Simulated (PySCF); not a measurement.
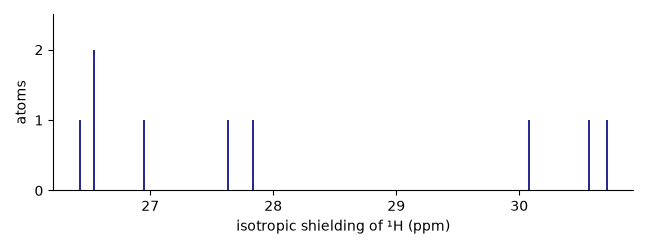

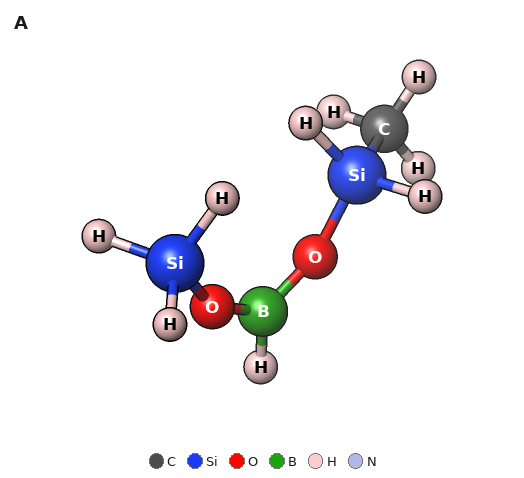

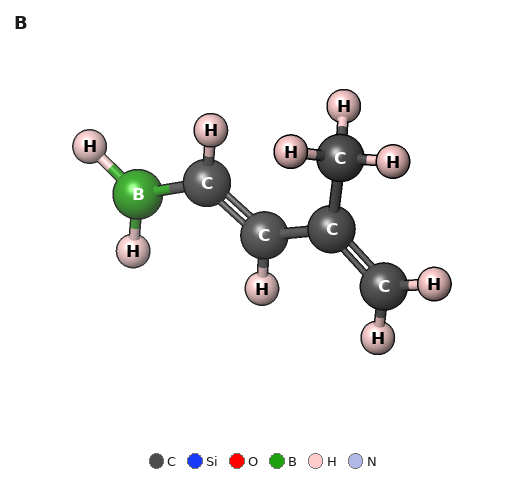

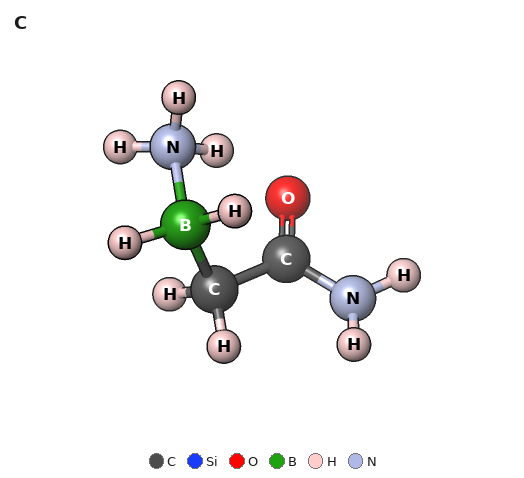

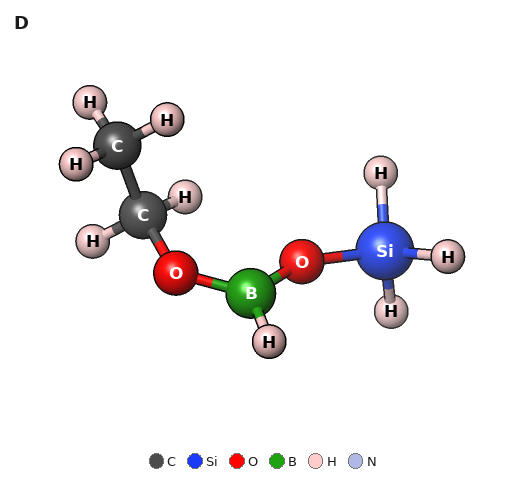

The sticks are computed shieldings of one of the molecules, for one fixed geometry (GFN2-xTB) with near-equal lines merged to their mean. Low shielding means a high chemical shift. Method: GIAO PBE0/pcSseg-1 NMR shielding, non-relativistic, gas phase (PySCF 2.14.0).

### Match the spectrum to a structure.

D, `CCOBO[SiH3]`. Its 9 H atoms give lines at 26.43, 26.54 (2 atoms), 26.95, 27.63, 27.84, 30.08, 30.57, 30.71 ppm.

The geometry is semi-empirical. Around B, Si such bond lengths and angles can be off by a tenth of an ångström or more and by several degrees, and values that hang on the shape move with them.

Cost: 4 timed runs behind this (PBE0/pcSseg-1 NMR shielding; inputs of 15 atoms) took 26 to 35 s of wall time each, on one thread of Arm Neoverse N1. The hosts were shared, so the times are rough.
